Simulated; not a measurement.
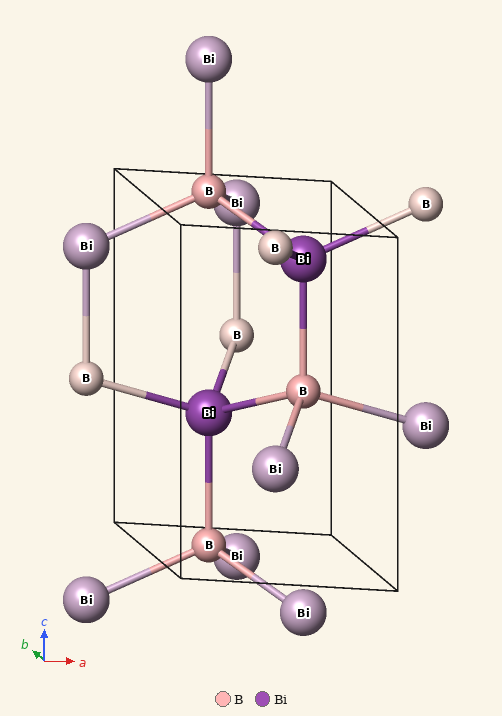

The figure gives a ball-and-stick picture of the atoms, viewed slightly off an axis. The lines enclose the conventional unit cell; boundary atoms appear with their images. Bonded atoms from the next cells complete the picture, in fainter colours.

BiB, wurtzite, space group P6_3mc (No. 186), a = 3.769 Å, b = 3.769 Å, c = 6.216 Å, α = 90.00°, β = 90.00°, γ = 120.00°. It goes back to a structure type filled with these elements by a generator (whether the compound takes this form wasn't checked). The cell was then strained or its atoms displaced on purpose. It was run through an electronic-structure code as a DFT input.

This one geometry was computed with an electronic-structure code (DFT, plane waves, PAW) at three levels of theory: PBE, HSE06 and r2SCAN. It was relaxed with r2SCAN and then strained.

Which level gives the highest pressure at this volume, and what does that say about its equilibrium volume?

Answer. Highest: PBE (8.4 GPa), which points to the largest equilibrium volume. Lowest, with the smallest volume: HSE06 (5.3 GPa). Levels within 0.5 GPa of each other can't be told apart.

How does the band gap change with the level of theory?

Answer. PBE: a gap of 0.34 eV, direct; r2SCAN: a gap of 0.46 eV, direct; HSE06: a gap of 0.88 eV, direct.

Collect the results in a table.

Answer.
| level | cutoff (eV) | k-mesh of the run's cell | gap (eV) | pressure (GPa) |
| --- | --- | --- | --- | --- |
| PBE | 420 | 12×12×4 | 0.34 | 8.4 |
| HSE06 | 420 | 6×6×4 | 0.88 | 5.3 |
| r2SCAN | 500 | 12×12×4 | 0.46 | 7.2 |

Gaps are taken on the k-mesh, the band path or extra points of each run.

Wall-clock times with 4 atoms in the input: PBE single point, 14 s; r2SCAN single point, 28 s; HSE06 single point, 7.7 min. They ran on 2 threads (processor not recorded). Launch command: `dft run input.yaml --threads 2 --pin off --max-ram 2211MiB --backend cpu --events-out ev --progress --plain --runs-dir out`. Each time covers all that its run computed. The program was a development build.
